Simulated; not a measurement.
```xyz
5
charge 0, multiplicity 1
O    -0.8088   -1.0538   -0.0202
Si   -0.7838    0.3272   -1.0042
O     0.4476    1.2113   -0.4057
F     0.1766   -1.1130    1.0183
H     0.9406    0.8640    0.3463
```

Describe the molecule in this file.

The molecule is FHO2Si. This geometry has Cs symmetry. All atoms lie on one plane. Coordination: 2 O bent; 1 Si bent.

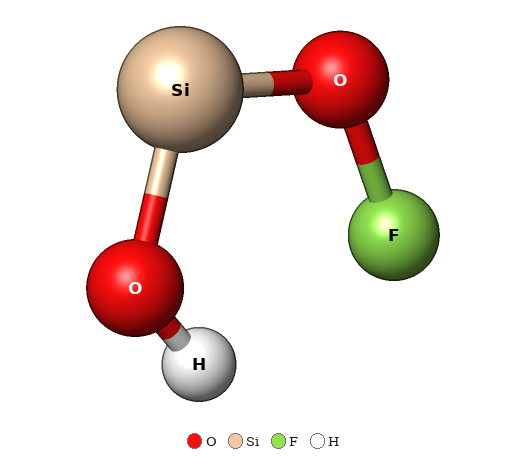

Figure made from data computed with an electronic-structure code.

Cost: the PBE-D4/def2-TZVPP run behind this (5 atoms in its input) needed 1.6 s of wall time on 2 threads of Intel Xeon Platinum 8259CL. The host was shared with other jobs. The program was a development build.
